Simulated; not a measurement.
FH$_{3}$O$_{2}$Zn

Input

```
crystal:
  periodic: [false, false, false]
  atoms:
    - { symbol: Zn, position_ang: [-0.312214, -0.053621, 0.027536] }
    - { symbol: O, position_ang: [-0.292786, 0.227833, 1.793992] }
    - { symbol: H, position_ang: [-0.963711, -0.244256, 2.29696] }
    - { symbol: O, position_ang: [-0.462932, -0.199552, -1.727572] }
    - { symbol: H, position_ang: [0.317767, -0.575013, -2.146339] }
    - { symbol: F, position_ang: [2.308136, -0.741493, 1.04123] }
    - { symbol: H, position_ang: [1.793741, -0.457198, 1.757394] }
basis:
  gaussian: { orbitals: def2-SVP }
hamiltonian:
  xc: pbe0
relax:
  f_tol: 0.03
  max_steps: 50
output:
  orbitals: {}
```

Run with:

```sh
dft run input.yaml --threads 2 --pin off --max-ram 3072MiB --backend cpu --events-out ev --progress --plain --runs-dir out
```

The fields are those of the run's last geometry, not of the input's.

The calculation used RKS PBE0/def2-SVP.

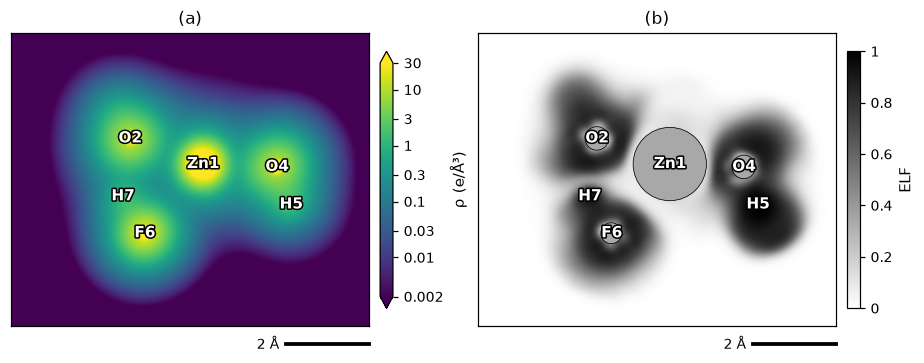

Figure 1. (a) electron density; (b) electron localisation function on the plane of atoms Zn1, F6 and H7. Grey discs cover the atomic cores in the ELF map.

Q: Interpret the plot.

A: The section cuts through Zn, O, H and F sites.
Zn–O (1.77 Å): the density is about 0.87 e/Å³ at the midpoint; the ELF peaks at about 0.80 in the valence shell of O, 0.6 Å from its nucleus, and is about 0.15 at the midpoint.
Zn–F (2.17 Å): the density is about 0.3 e/Å³ at the midpoint; the ELF is about 0.10 at the midpoint.
O–H (0.96 Å): the density is about 3.6 e/Å³ at the midpoint; the ELF climbs to about 1 towards the hydrogen, as it does in any bond to H; an ordinary covalent bond to hydrogen.
Zn–O (1.86 Å): ρ at the midpoint is about 0.7 e/Å³; the ELF peaks at about 0.85 in the valence shell of O, 0.6 Å from its nucleus, and is about 0.15 at the midpoint.
F–H (1.02 Å): ρ is about 3.8 e/Å³ halfway; the ELF climbs to about 0.90 towards the hydrogen.
The ELF also peaks beside F6 and O4, away from the bonds: lone-pair regions.

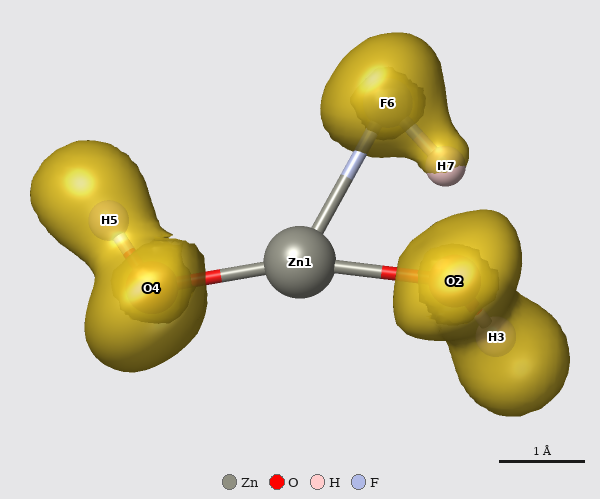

Figure 2. Isosurface of the electron localisation function at 0.75 (yellow), seen across its widest extent. Only the valence region is drawn (cores and ρ < 0.01 e/Å³ removed).

Q: Where are the electrons localised?

A: The surface consists of one joined region spread over several atoms (F, H), in which their bonds and any lone pairs are merged and two joined regions spread over several atoms (H, O), in which their bonds and any lone pairs are merged.

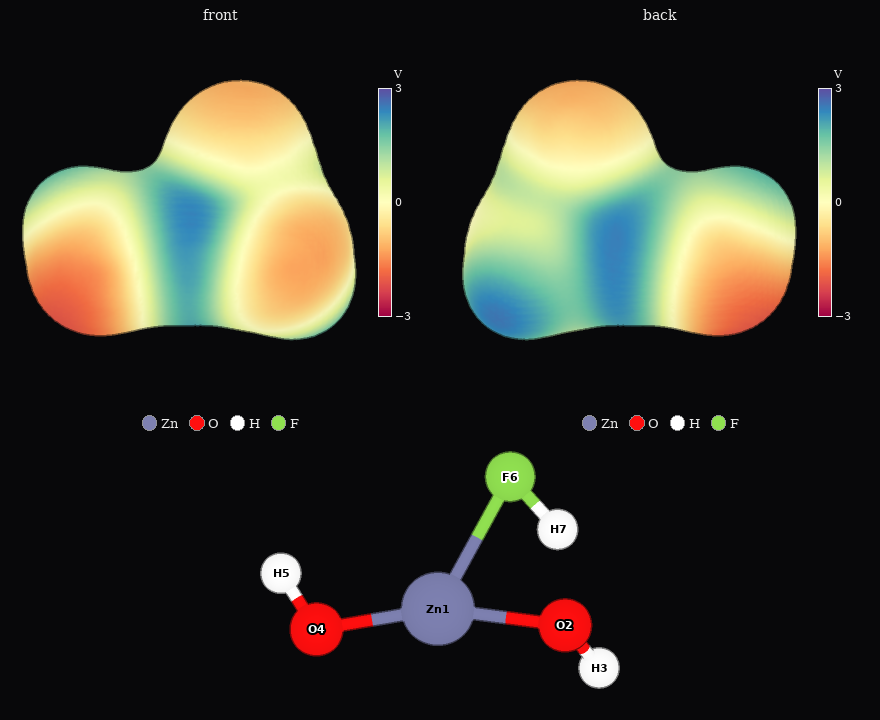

Figure 3. The molecular electrostatic potential painted on the density surface at 0.002 e/bohr³, seen from the front and from behind; red is negative and blue positive. The bare structure is drawn below in the same view.

Q: Describe the electrostatic potential map.

A: The most negative region (about −2.1 V, or −48 kcal/mol for a unit charge) lies over O4, the most positive (about +2.5 V, or +58 kcal/mol for a unit charge) over Zn1 and H3. O4 is a likely acceptor of a hydrogen bond.

The PBE0/def2-SVP relaxation behind this (7 atoms in its input) took 25 s on 2 threads of Arm Neoverse V2, with a peak memory of 0.18 GiB. The host was shared, so the time is rough. The program was a development build.
